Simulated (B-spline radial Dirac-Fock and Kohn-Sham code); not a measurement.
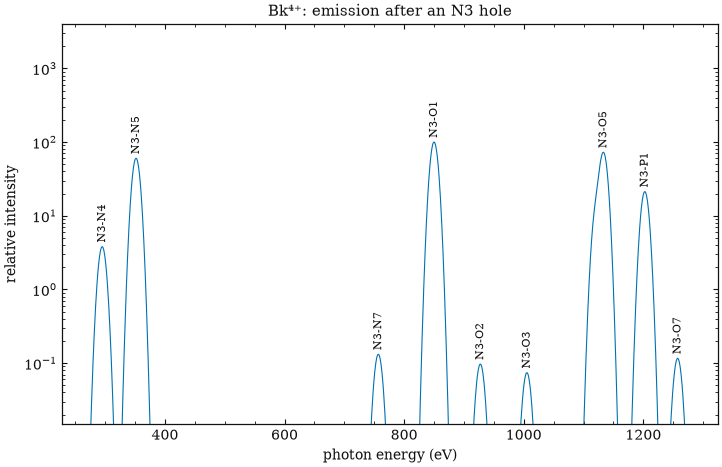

Fig. 1. X-ray emission lines that fill an N3 (4p3/2) hole, broadened by a Gaussian of 13 eV full width, on a logarithmic intensity axis. Multiplet splitting by the open shell is left out. The figure is for the ion Bk⁴⁺, configuration [Rn] 5f7. The calculation used independent-particle rates on relativistic LDA orbitals of the hole state (multipoles to L = 3), energies from Dirac–Fock ΔSCF (a radial B-spline solver). Widths ruled by Coster–Kronig decay come out up to twice the measured ones in this model.

Describe what the figure shows.

The strongest line is N3-O1 at 850.0 eV with 37.1 % of the photons, then N3-O5 at 1.1333 keV (26 %), N3-N5 at 351.6 eV (22 %), N3-P1 at 1.2024 keV (7.9 %), N3-O4 at 1.1215 keV (4.5 %). The hole has a width of 8.96 eV and a fluorescence yield of 9.70 × 10⁻⁴.
